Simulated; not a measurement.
# How the atoms of TiSeS vibrate

A single layer of TiSeS with a hexagonal cell, 3.0 Å from its lowest to its highest nuclei, a = 3.410 Å in the plane. The arrows show how the atoms move in one of the vibrations at the zone centre; half a period later all arrows turn round. Modes computed with PBEsol by linear response (a plane-wave cutoff of 420 eV and 18 × 18 × 1 k-points).

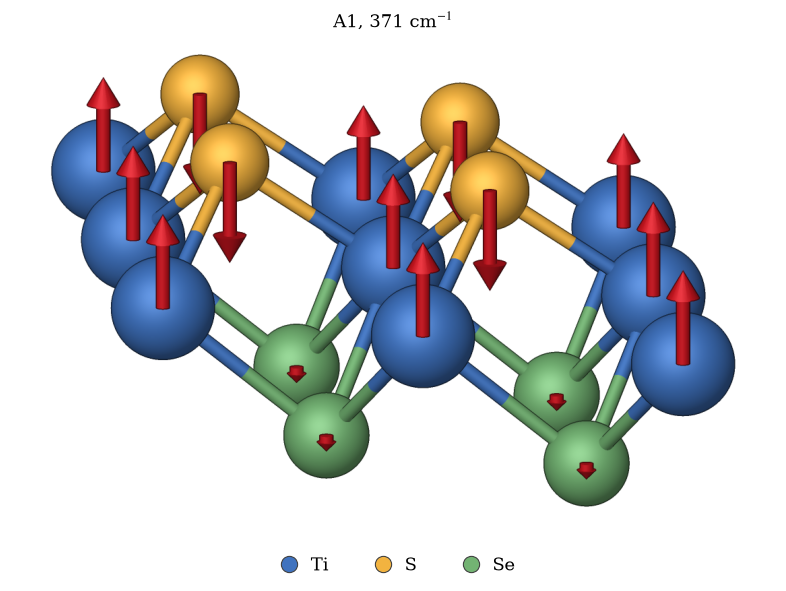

The A1 mode at 371 cm⁻¹: Ti has 55 % of the kinetic energy.

Away from the zone centre this structure has imaginary frequencies with PBEsol, so it isn't stable at this level.

Measured cost: 74 s on 8 threads of Arm Neoverse V1, shared host (DFPT phonons, PBEsol, TiSeS, 3 atoms, k-mesh 18×18×1, cutoff 420 eV).
